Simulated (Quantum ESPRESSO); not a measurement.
# SrTiO3, cubic perovskite type, strained in the (001) plane: a series in biaxial strain in the plane, part 5 of 8

What law, if any, do the results for SrTiO3, cubic perovskite type, strained in the (001) plane follow against biaxial strain in the plane?

Quantum ESPRESSO 7.5; plane-wave DFT, PBE, GBRV ultrasoft pseudopotentials.

So far. Step 2 (Variable-cell relaxation of the reference):  The last row is no step: it is a fresh SCF in the final cell with a new plane-wave basis, +0 meV from the row before. Step 3 (Variable-cell relaxation, -4 %):  The last row is no step: it is a fresh SCF in the final cell with a new plane-wave basis, -2 meV from the row before.

## Step 6: Relaxing cell and ions, -3 %

The input, m1.relax.in:

```
&control
  prefix = 'm1.relax'
  outdir = './out'
  pseudo_dir = './pseudo'
  nstep = 40
  forc_conv_thr = 0.001
  calculation = 'vc-relax'
/
&system
  ibrav = 0
  nat = 5
  ntyp = 3
  ecutwfc = 50
  ecutrho = 250
  occupations = 'fixed'
/
&electrons
  conv_thr = 1e-10
  mixing_beta = 0.6
  electron_maxstep = 120
/
&ions
/
&cell
  cell_dofree = 'z'
  press_conv_thr = 0.3
/
ATOMIC_SPECIES
  Sr  87.6200  sr_pbe_v1.uspp.F.UPF
  O   15.9990  o_pbe_v1.2.uspp.F.UPF
  Ti  47.8670  ti_pbe_v1.4.uspp.F.UPF
CELL_PARAMETERS angstrom
  3.81871895990000 0.00000000000000 0.00000000000000
  0.00000000000000 3.81871895990000 0.00000000000000
  0.00000000000000 0.00000000000000 3.93682367000000
ATOMIC_POSITIONS crystal
  Sr  0.000000000000 0.000000000000 0.000000000000
  O   0.500000000000 0.500000000000 0.000000000000
  Ti  0.500000000000 0.500000000000 0.500000000000
  O   0.500000000000 0.000000000000 0.500000000000
  O   0.000000000000 0.500000000000 0.500000000000
K_POINTS automatic
  6 6 6 0 0 0
```

On the command line:

```console
$ OMP_NUM_THREADS=1 mpirun -n 4 pw.x -nk 4 -in m1.relax.in > m1.relax.out
```

Log:

```text
[banner, memory and clock lines left out]
Program PWSCF v.7.5 starts
[...]
Message from routine setup:
[...]
number of electrons       =        40.00
     number of Kohn-Sham states=           20
     kinetic-energy cutoff     =      50.0000  Ry
     charge density cutoff     =     250.0000  Ry
[...]
number of k points=    40
[...]
Dense  grid:    25909 G-vectors     FFT dimensions: (  40,  40,  40)
[...]
negative rho (up, down):  6.723E-02 0.000E+00
     Starting wfcs are   35 randomized atomic wfcs
[...]
negative rho (up, down):  6.609E-02 0.000E+00
[...]
estimated scf accuracy    <       0.98781882 Ry
[...]
negative rho (up, down):  6.632E-02 0.000E+00
[...]
estimated scf accuracy    <       3.83139003 Ry
[...]
negative rho (up, down):  6.744E-02 0.000E+00
[...]
estimated scf accuracy    <       0.12285990 Ry
[...]
negative rho (up, down):  6.824E-02 0.000E+00
[...]
estimated scf accuracy    <       0.04654720 Ry
[...]
negative rho (up, down):  6.844E-02 0.000E+00
[...]
estimated scf accuracy    <       0.00117504 Ry
[...]
negative rho (up, down):  6.839E-02 0.000E+00
[...]
estimated scf accuracy    <       0.00085352 Ry
[...]
negative rho (up, down):  6.836E-02 0.000E+00
[...]
estimated scf accuracy    <       0.00004663 Ry
[...]
negative rho (up, down):  6.835E-02 0.000E+00
[...]
estimated scf accuracy    <       0.00002661 Ry
[...]
negative rho (up, down):  6.834E-02 0.000E+00
[...]
estimated scf accuracy    <       0.00001209 Ry
[...]
negative rho (up, down):  6.834E-02 0.000E+00
[...]
estimated scf accuracy    <       0.00000047 Ry
[...]
negative rho (up, down):  6.834E-02 0.000E+00
[...]
estimated scf accuracy    <       0.00000029 Ry
[...]
negative rho (up, down):  6.833E-02 0.000E+00
[...]
estimated scf accuracy    <       0.00000003 Ry
[...]
negative rho (up, down):  6.833E-02 0.000E+00
[...]
estimated scf accuracy    <       0.00000002 Ry
[...]
negative rho (up, down):  6.833E-02 0.000E+00
[...]
estimated scf accuracy    <          7.4E-09 Ry
[...]
negative rho (up, down):  6.833E-02 0.000E+00
[...]
estimated scf accuracy    <          1.1E-10 Ry
[...]
negative rho (up, down):  6.833E-02 0.000E+00
[...]
estimated scf accuracy    <          5.3E-10 Ry
[...]
negative rho (up, down):  6.833E-02 0.000E+00
[...]
estimated scf accuracy    <          3.2E-10 Ry
[...]
negative rho (up, down):  6.833E-02 0.000E+00
[...]
highest occupied level (ev):    10.6401
!    total energy              =    -287.00295011 Ry
     estimated scf accuracy    <          4.1E-13 Ry
[...]
one-electron contribution =     -73.23627592 Ry
     hartree contribution      =      59.92219566 Ry
     xc contribution           =     -58.62014328 Ry
     ewald contribution        =    -215.06872657 Ry
     convergence has been achieved in  18 iterations
     negative rho (up, down):  6.833E-02 0.000E+00
[...]
Total force =     0.000000     Total SCF correction =     0.000000
[...]
negative rho (up, down):  6.833E-02 0.000E+00
[...]
negative rho (up, down):  6.814E-02 0.000E+00
[...]
negative rho (up, down):  6.816E-02 0.000E+00
[...]
estimated scf accuracy    <       0.00007437 Ry
[...]
negative rho (up, down):  6.817E-02 0.000E+00
[...]
estimated scf accuracy    <       0.00002447 Ry
[...]
negative rho (up, down):  6.816E-02 0.000E+00
[...]
estimated scf accuracy    <       0.00001364 Ry
[...]
negative rho (up, down):  6.816E-02 0.000E+00
[...]
estimated scf accuracy    <       0.00000084 Ry
[...]
negative rho (up, down):  6.815E-02 0.000E+00
[...]
estimated scf accuracy    <       0.00000005 Ry
[...]
negative rho (up, down):  6.814E-02 0.000E+00
[...]
estimated scf accuracy    <          6.6E-09 Ry
[...]
negative rho (up, down):  6.814E-02 0.000E+00
[...]
estimated scf accuracy    <          8.0E-10 Ry
[...]
negative rho (up, down):  6.814E-02 0.000E+00
[...]
highest occupied level (ev):    10.4954
!    total energy              =    -287.00434163 Ry
     estimated scf accuracy    <          3.9E-11 Ry
[...]
one-electron contribution =     -74.45750378 Ry
     hartree contribution      =      60.26781022 Ry
     xc contribution           =     -58.58465100 Ry
     ewald contribution        =    -214.22999708 Ry
     convergence has been achieved in   8 iterations
     negative rho (up, down):  6.814E-02 0.000E+00
[...]
Total force =     0.000000     Total SCF correction =     0.000000
[...]
negative rho (up, down):  6.814E-02 0.000E+00
[...]
negative rho (up, down):  6.797E-02 0.000E+00
[...]
negative rho (up, down):  6.798E-02 0.000E+00
[...]
estimated scf accuracy    <       0.00004021 Ry
[...]
negative rho (up, down):  6.799E-02 0.000E+00
[...]
estimated scf accuracy    <       0.00000653 Ry
[...]
negative rho (up, down):  6.799E-02 0.000E+00
[...]
estimated scf accuracy    <       0.00000382 Ry
[...]
negative rho (up, down):  6.798E-02 0.000E+00
[...]
estimated scf accuracy    <       0.00000027 Ry
[...]
negative rho (up, down):  6.798E-02 0.000E+00
[...]
estimated scf accuracy    <       0.00000005 Ry
[...]
negative rho (up, down):  6.797E-02 0.000E+00
[...]
estimated scf accuracy    <          4.6E-09 Ry
[...]
negative rho (up, down):  6.797E-02 0.000E+00
[...]
estimated scf accuracy    <          1.3E-09 Ry
[...]
negative rho (up, down):  6.797E-02 0.000E+00
[...]
estimated scf accuracy    <          2.2E-10 Ry
[...]
negative rho (up, down):  6.797E-02 0.000E+00
[...]
estimated scf accuracy    <          1.2E-11 Ry
[...]
negative rho (up, down):  6.797E-02 0.000E+00
[...]
estimated scf accuracy    <          7.1E-12 Ry
[...]
negative rho (up, down):  6.797E-02 0.000E+00
[...]
estimated scf accuracy    <          2.8E-12 Ry
[...]
negative rho (up, down):  6.797E-02 0.000E+00
[...]
highest occupied level (ev):    10.3876
!    total energy              =    -287.00468835 Ry
     estimated scf accuracy    <          1.2E-13 Ry
[...]
one-electron contribution =     -75.38547287 Ry
     hartree contribution      =      60.53529085 Ry
     xc contribution           =     -58.55886369 Ry
     ewald contribution        =    -213.59564264 Ry
     convergence has been achieved in  12 iterations
     negative rho (up, down):  6.797E-02 0.000E+00
[...]
Total force =     0.000000     Total SCF correction =     0.000000
[...]
negative rho (up, down):  6.797E-02 0.000E+00
[...]
negative rho (up, down):  6.795E-02 0.000E+00
[...]
negative rho (up, down):  6.795E-02 0.000E+00
[...]
estimated scf accuracy    <       0.00000047 Ry
[...]
negative rho (up, down):  6.795E-02 0.000E+00
[...]
estimated scf accuracy    <       0.00000007 Ry
[...]
negative rho (up, down):  6.795E-02 0.000E+00
[...]
estimated scf accuracy    <       0.00000004 Ry
[...]
negative rho (up, down):  6.795E-02 0.000E+00
[...]
estimated scf accuracy    <          2.4E-09 Ry
[...]
negative rho (up, down):  6.795E-02 0.000E+00
[...]
estimated scf accuracy    <          6.6E-10 Ry
[...]
negative rho (up, down):  6.795E-02 0.000E+00
[...]
estimated scf accuracy    <          4.4E-11 Ry
[...]
negative rho (up, down):  6.795E-02 0.000E+00
[...]
estimated scf accuracy    <          2.6E-11 Ry
[...]
negative rho (up, down):  6.795E-02 0.000E+00
[...]
highest occupied level (ev):    10.3760
!    total energy              =    -287.00469194 Ry
     estimated scf accuracy    <          1.8E-13 Ry
[...]
one-electron contribution =     -75.48682525 Ry
     hartree contribution      =      60.56475230 Ry
     xc contribution           =     -58.55610644 Ry
     ewald contribution        =    -213.52651256 Ry
     convergence has been achieved in   8 iterations
     negative rho (up, down):  6.795E-02 0.000E+00
[...]
Total force =     0.000000     Total SCF correction =     0.000000
[...]
negative rho (up, down):  6.795E-02 0.000E+00
[...]
number of electrons       =        40.00
     number of Kohn-Sham states=           20
     kinetic-energy cutoff     =      50.0000  Ry
     charge density cutoff     =     250.0000  Ry
[...]
number of k points=    40
[...]
Dense  grid:    26359 G-vectors     FFT dimensions: (  40,  40,  40)
[...]
negative rho (up, down):  6.684E-02 0.000E+00
     Starting wfcs are   35 randomized atomic wfcs
[...]
negative rho (up, down):  6.538E-02 0.000E+00
[...]
estimated scf accuracy    <       0.93569151 Ry
[...]
negative rho (up, down):  6.576E-02 0.000E+00
[...]
estimated scf accuracy    <       3.44947673 Ry
[...]
negative rho (up, down):  6.708E-02 0.000E+00
[...]
estimated scf accuracy    <       0.13193631 Ry
[...]
negative rho (up, down):  6.793E-02 0.000E+00
[...]
estimated scf accuracy    <       0.05152730 Ry
[...]
negative rho (up, down):  6.810E-02 0.000E+00
[...]
estimated scf accuracy    <       0.00175140 Ry
[...]
negative rho (up, down):  6.804E-02 0.000E+00
[...]
estimated scf accuracy    <       0.00129507 Ry
[...]
negative rho (up, down):  6.800E-02 0.000E+00
[...]
estimated scf accuracy    <       0.00013003 Ry
[...]
negative rho (up, down):  6.798E-02 0.000E+00
[...]
estimated scf accuracy    <       0.00003782 Ry
[...]
negative rho (up, down):  6.797E-02 0.000E+00
[...]
estimated scf accuracy    <       0.00001879 Ry
[...]
negative rho (up, down):  6.796E-02 0.000E+00
[...]
estimated scf accuracy    <       0.00000002 Ry
[...]
negative rho (up, down):  6.796E-02 0.000E+00
[...]
estimated scf accuracy    <       0.00000046 Ry
[...]
negative rho (up, down):  6.795E-02 0.000E+00
[...]
estimated scf accuracy    <       0.00000008 Ry
[...]
negative rho (up, down):  6.795E-02 0.000E+00
[...]
estimated scf accuracy    <          4.0E-10 Ry
[...]
negative rho (up, down):  6.795E-02 0.000E+00
[...]
estimated scf accuracy    <          5.8E-10 Ry
[...]
negative rho (up, down):  6.795E-02 0.000E+00
[...]
estimated scf accuracy    <          2.6E-11 Ry
[...]
negative rho (up, down):  6.795E-02 0.000E+00
[...]
highest occupied level (ev):    10.3759
!    total energy              =    -287.00481414 Ry
     estimated scf accuracy    <          9.3E-13 Ry
[...]
one-electron contribution =     -75.48696367 Ry
     hartree contribution      =      60.56480298 Ry
     xc contribution           =     -58.55614090 Ry
     ewald contribution        =    -213.52651255 Ry
     convergence has been achieved in  16 iterations
     negative rho (up, down):  6.795E-02 0.000E+00
[...]
Total force =     0.000000     Total SCF correction =     0.000000
[...]
negative rho (up, down):  6.795E-02 0.000E+00
[...]
```

Wall time 57 s (4 MPI ranks of Intel Xeon at 2.70GHz, shared host); peak memory 0.41 GiB.

Relaxation path:

```
step  energy less that of the first step (eV)  largest force (eV/Å)  volume (Å³)
   1                                   0.0000                0.0000        57.41
   2                                  -0.0189                0.0000        58.05
   3                                  -0.0236                0.0000        58.54
   4                                  -0.0237                0.0000        58.60
   5                                  -0.0254                0.0000        58.60
```

```
conventional cell, symmetrised  before  after  change
                         a (Å)   3.819  3.819  +0.0 %
                         b (Å)   3.819  3.819  +0.0 %
                         c (Å)   3.937  4.018  +2.1 %
              volume (Å³/atom)   11.48  11.72  +2.1 %
```

Final coordinates:

```xyz
5
Lattice="3.8187 0.0000 0.0000 0.0000 3.8187 0.0000 0.0000 0.0000 4.0183" Properties=species:S:1:pos:R:3 pbc="T T T"
Sr    0.0000    0.0000    0.0000
O     1.9094    1.9094    0.0000
Ti    1.9094    1.9094    2.0091
O     1.9094    0.0000    2.0091
O     0.0000    1.9094    2.0091
```

 The last row is no step: it is a fresh SCF in the final cell with a new plane-wave basis, -2 meV from the row before.

Numbers from this step:

```
free energy                    : -3904.8994 eV
valence top, on the run's zero : 10.38 eV
```

## Step 7: Ground state, -3 %

The input, m1.scf.in:

```
&control
  prefix = 'm1.scf'
  outdir = './out'
  pseudo_dir = './pseudo'
  calculation = 'scf'
  tprnfor = .true.
/
&system
  ibrav = 0
  nat = 5
  ntyp = 3
  ecutwfc = 40
  ecutrho = 200
  occupations = 'fixed'
  nbnd = 24
/
&electrons
  conv_thr = 1e-09
  mixing_beta = 0.6
  electron_maxstep = 120
/
ATOMIC_SPECIES
  Sr  87.6200  sr_pbe_v1.uspp.F.UPF
  O   15.9990  o_pbe_v1.2.uspp.F.UPF
  Ti  47.8670  ti_pbe_v1.4.uspp.F.UPF
CELL_PARAMETERS angstrom
  3.81871896000000 0.00000000000000 0.00000000000000
  0.00000000000000 3.81871896000000 0.00000000000000
  0.00000000000000 0.00000000000000 4.01826772400000
ATOMIC_POSITIONS crystal
  Sr  0.000000000000 0.000000000000 0.000000000000
  O   0.500000000000 0.500000000000 0.000000000000
  Ti  0.500000000000 0.500000000000 0.500000000000
  O   0.500000000000 0.000000000000 0.500000000000
  O   0.000000000000 0.500000000000 0.500000000000
K_POINTS automatic
  6 6 6 0 0 0
```

On the command line:

```console
$ OMP_NUM_THREADS=1 mpirun -n 4 pw.x -nk 4 -in m1.scf.in > m1.scf.out
```

Log:

```text
[banner, memory and clock lines left out]
Program PWSCF v.7.5 starts
[...]
Message from routine setup:
[...]
number of electrons       =        40.00
     number of Kohn-Sham states=           24
     kinetic-energy cutoff     =      40.0000  Ry
     charge density cutoff     =     200.0000  Ry
[...]
number of k points=    40
[...]
Dense  grid:    18863 G-vectors     FFT dimensions: (  36,  36,  36)
[...]
negative rho (up, down):  6.431E-02 0.000E+00
     Starting wfcs are   35 randomized atomic wfcs
[...]
negative rho (up, down):  6.326E-02 0.000E+00
[...]
estimated scf accuracy    <       0.95912566 Ry
[...]
negative rho (up, down):  6.332E-02 0.000E+00
[...]
estimated scf accuracy    <       4.46890596 Ry
[...]
negative rho (up, down):  6.446E-02 0.000E+00
[...]
estimated scf accuracy    <       0.18190955 Ry
[...]
negative rho (up, down):  6.524E-02 0.000E+00
[...]
estimated scf accuracy    <       0.04759359 Ry
[...]
negative rho (up, down):  6.539E-02 0.000E+00
[...]
estimated scf accuracy    <       0.00027676 Ry
[...]
negative rho (up, down):  6.536E-02 0.000E+00
[...]
estimated scf accuracy    <       0.00025703 Ry
[...]
negative rho (up, down):  6.535E-02 0.000E+00
[...]
estimated scf accuracy    <       0.00001056 Ry
[...]
negative rho (up, down):  6.535E-02 0.000E+00
[...]
estimated scf accuracy    <       0.00000566 Ry
[...]
negative rho (up, down):  6.535E-02 0.000E+00
[...]
estimated scf accuracy    <       0.00000102 Ry
[...]
negative rho (up, down):  6.535E-02 0.000E+00
[...]
estimated scf accuracy    <          8.1E-09 Ry
[...]
negative rho (up, down):  6.535E-02 0.000E+00
[...]
estimated scf accuracy    <          1.5E-09 Ry
[...]
negative rho (up, down):  6.535E-02 0.000E+00
[...]
highest occupied, lowest unoccupied level (ev):    10.3768   12.1877
!    total energy              =    -287.00370357 Ry
     estimated scf accuracy    <          1.4E-11 Ry
[...]
one-electron contribution =     -75.48621771 Ry
     hartree contribution      =      60.56498976 Ry
     xc contribution           =     -58.55596309 Ry
     ewald contribution        =    -213.52651254 Ry
     convergence has been achieved in  12 iterations
     negative rho (up, down):  6.535E-02 0.000E+00
[...]
Total force =     0.000000     Total SCF correction =     0.000000
[...]
```

The job ended after 9.6 s (4 MPI ranks; peak memory 0.33 GiB; 37 s of CPU time).

This step gave:

* free energy: -3904.8843 eV
* conduction bottom, on the run's zero: 12.19 eV
* gap by band count: 1.811 eV

## Step 8: Complex bands with pwcond.x, -3 %

The input, m1.cbs.in:

```
&inputcond
  outdir = './out'
  prefixl = 'm1.scf'
  band_file = 'm1.cbs'
  ikind = 0
  ewind = 4.0
  epsproj = 1e-05
  nz1 = 7
  energy0 = 4.5
  denergy = -0.1
/
3
  0.00000000 0.00000000 1.00000000
  0.50000000 0.00000000 1.00000000
  0.50000000 0.50000000 1.00000000
56
```

On the command line:

```console
$ OMP_NUM_THREADS=1 mpirun -n 4 pwcond.x -in m1.cbs.in > m1.cbs.out
```

Log:

```text
[banner, memory and clock lines left out]
Program PWCOND v.7.5 starts
[citation notice left out]

[...]
./out/m1.scf.save/

[...]
negative rho (up, down):  6.535E-02 0.000E+00
     Reading collected, re-writing distributed wavefunctions

===== INPUT FILE containing the left lead =====

     GEOMETRY:

     lattice parameter (alat)  =       7.2163  a.u.
     the volume                =     395.4311 (a.u.)^3
     the cross section         =      52.0755 (a.u.)^2
     l of the unit cell        =       1.0523 (alat)
[...]
Right moving states:
   k1(2pi/a)   k2(2pi/a)   E-Ef (eV)
   0.2199274  -0.0000000  -0.9000000
   0.2199274  -0.0000000  -0.9000000
 Left moving states:
   k1(2pi/a)   k2(2pi/a)   E-Ef (eV)
  -0.2199274  -0.0000000  -0.9000000
  -0.2199274  -0.0000000  -0.9000000

---  E-Ef =   -1.0000000  k =    0.5000000   0.5000000
---  ie =         56  ik =          3
 Nchannels of the left tip =            2
 Right moving states:
   k1(2pi/a)   k2(2pi/a)   E-Ef (eV)
   0.1951211  -0.0000000  -1.0000000
   0.1951211  -0.0000000  -1.0000000
 Left moving states:
   k1(2pi/a)   k2(2pi/a)   E-Ef (eV)
  -0.1951212  -0.0000000  -1.0000000
  -0.1951212  -0.0000000  -1.0000000

[...]
```

Elapsed: 2.7 min, on 4 MPI ranks; peak memory 0.31 GiB; 11 min of CPU time.

K across = (0, 0) in the cell's reciprocal vectors; values within 0.0025 1/Å of each other count once, columns are sorted by size at each energy, a dash where no further value was kept. The Im kz of the slowest decaying states by energy, zero at the highest filled level of the SCF mesh:

```
energy (eV)  decay 1 (Å⁻¹)  decay 2 (Å⁻¹)  decay 3 (Å⁻¹)
     -1.000          0.206          0.312           0.53
     -0.500          0.409          0.416          0.565
      0.000          0.166          0.252          0.469
      0.500          0.221          0.278          0.497
      1.000           0.25          0.253           0.51
      1.500          0.176          0.264          0.511
      2.000          0.266          0.502          0.573
      2.500          0.256          0.483          0.556
      3.000          0.232          0.455          0.532
      3.500          0.189          0.415          0.502
      4.000          0.097          0.276          0.358
      4.500          0.245          0.376          0.404
```

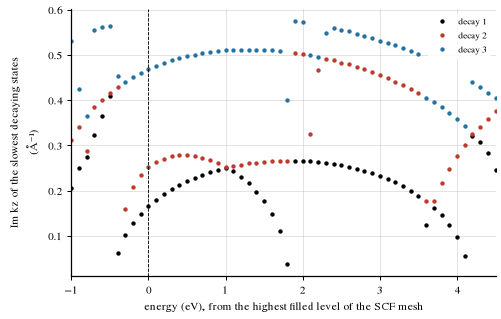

Im kz of the slowest decaying states against energy.

(Continued in part 6 of 8.)

[Logs are printed without paths, hosts, clocks, repeated set-up lines and the standing remarks that a program may print on its own settings, such as how far it seeks lower states.]

[Hosts, paths, dates, database ids (printed as entryN), source tags and the programs' standing remarks are cut or masked in the printed files.]

[Maps of the electrostatic potential energy from the unnamed code leave out the sawtooth potential of an applied field or a dipole correction, so their vacuum need not be flat; planar profiles and work functions include it.]
